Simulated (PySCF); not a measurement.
```xyz
17

N     2.1516   -0.6023   -0.6545
B     1.3472    0.8351   -0.1194
N    -0.0229    0.3871    0.1928
C    -1.0456    0.2775   -0.8566
Si   -2.5067   -0.3450    0.2247
Si   -0.7403   -0.0655    1.6889
H     1.6718   -0.9169   -1.4889
H     3.1283   -0.4183   -0.8467
H     2.0445   -1.2839    0.0870
H     1.9675    1.1571    0.8428
H     1.4334    1.5640   -1.0577
H    -0.7279   -0.4134   -1.6486
H    -1.2051    1.2462   -1.3404
H    -2.9769   -1.6669   -0.2251
H    -3.6785    0.5354    0.1467
H    -0.7623    0.9676    2.7366
H    -0.0850   -1.2459    2.3084
```

Geometry: GFN2-xTB.

Theory: PBE0/pcSseg-1, SCF density, gas phase, non-relativistic in PySCF 2.14.0.

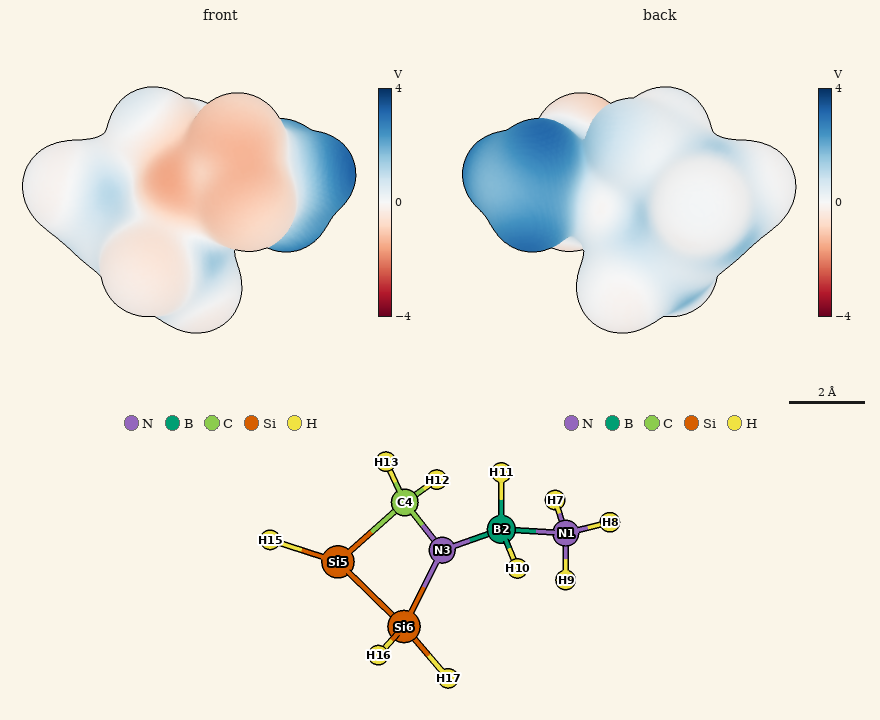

CH₁₁BN₂Si₂ (SMILES [NH3+][BH2-]N1C[SiH2][SiH2]1). The molecular electrostatic potential painted on the density surface at 0.004 e/bohr³, seen from the front and from behind; the colour scale runs from red (negative) to blue (positive). The bare structure is drawn below in the same view.

Q: Which sites attract a positive test charge, and which a negative one?

A: A positive charge is drawn to the negative regions and a negative charge to the positive ones. The most negative region (about −1.5 V) lies over N3, the most positive (about +3.1 V) over H7 and H8. N3 is a likely acceptor of a hydrogen bond.

Q: What dipole moment does the calculation give?

A: Its dipole moment is 4.67 D.

The PBE0/pcSseg-1 NMR shielding run behind this (17 atoms in its input) took 1.9 min on one thread of Intel Xeon at 2.5 GHz, with a peak memory of 0.74 GiB. The host was shared with other jobs.
